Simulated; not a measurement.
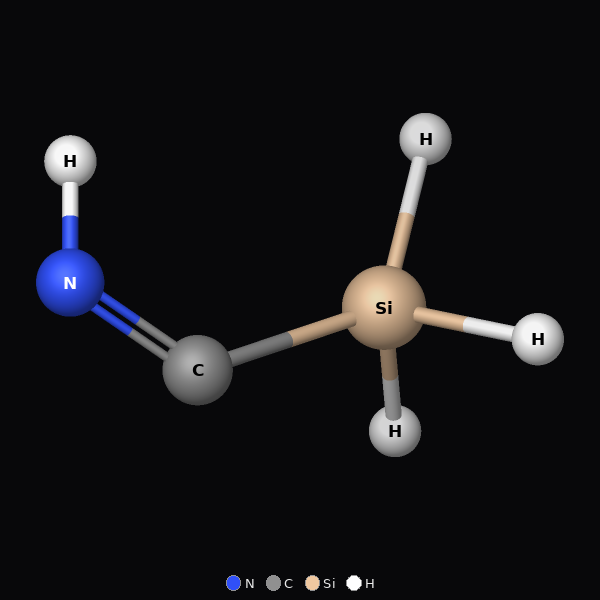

A ball-and-stick model of a molecule. Multiple sticks mark multiple bonds (one Kekulé form).

State: charge −1, singlet. Computed geometry: PBE0-D4/def2-TZVPD optimisation. No frequency run is at hand to confirm it as a minimum.

Identify the structure.

Formula CH4NSi(-). As SMILES it reads `[H]/N=[C-]\[SiH3]`. It has no ring. Among its groups: Si–H bond. The point group is Cs. Coordination, clear cases only: 1 N bent; 1 C bent.

Timing: the PBE0-D4/def2-TZVPD relaxation behind this (7 atoms in its input) took 34 s of wall time on 2 threads of virtual AMD Turin. The host was shared, so the time is rough. The program was a development build.
